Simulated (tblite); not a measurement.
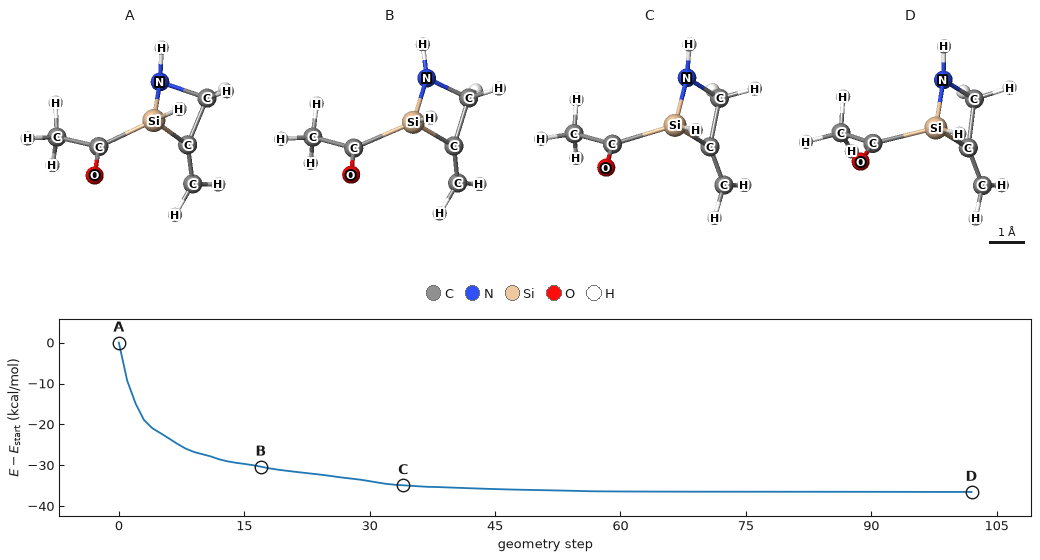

Frames of a relaxation of C5H9NOSi, marked on the history of the run. Style: ball-and-stick. Shown at a tilt.

The calculation used tblite 0.8.0, GFN2-xTB geometry optimisation, gas phase. 

### Describe the path.

The largest move after the best rigid fit is that of an H atom, 1.27 Å. Largest moves by element: H 1.27 Å, O 0.67 Å, N 0.63 Å, C 0.46 Å, Si 0.31 Å. Near-neighbour distances that change, for instance: C–Si 1.807 → 1.921 Å, N–Si 1.791 → 1.729 Å, C–H 1.131 → 1.088 Å, H–N 1.049 → 1.007 Å. Bond angles that change, for instance: Si–N–H 114.1° → 134.7°, C–N–H 106.7° → 119.4°, C–N–Si 86.5° → 98.5°. Groups turn about C–C by about 40°, C–Si by about 35°, C–C by about 35°. Over 102 geometry steps the energy falls by 36.5 kcal/mol. Cost: 1.3 s on 1 thread of Arm Neoverse N1 (shared host). From step 0 to 17: an H atom moves most (0.60 Å), energy −30.4 kcal/mol. From step 17 to 34: an H atom moves most (0.70 Å), energy −4.55 kcal/mol. From step 34 to 102: an H atom moves most (0.51 Å), energy −1.63 kcal/mol.

| step | E − E(0), kcal/mol |
| --- | --- |
| 0 | 0.00 |
| 1 | -9.31 |
| 2 | -14.89 |
| 3 | -18.91 |
| 4 | -20.94 |
| 5 | -22.17 |
| 6 | -23.46 |
| 7 | -24.77 |
| 8 | -25.94 |
| 9 | -26.76 |
| 10 | -27.30 |
| 15 | -29.67 |
| 20 | -31.33 |
| 25 | -32.53 |
| 29 | -33.57 |
| 34 | -34.90 |
| 39 | -35.40 |
| 44 | -35.77 |
| 49 | -36.03 |
| 54 | -36.24 |
| 58 | -36.39 |
| 63 | -36.44 |
| 68 | -36.46 |
| 73 | -36.47 |
| 78 | -36.48 |
| 83 | -36.48 |
| 87 | -36.49 |
| 92 | -36.50 |
| 97 | -36.52 |
| 102 | -36.53 |
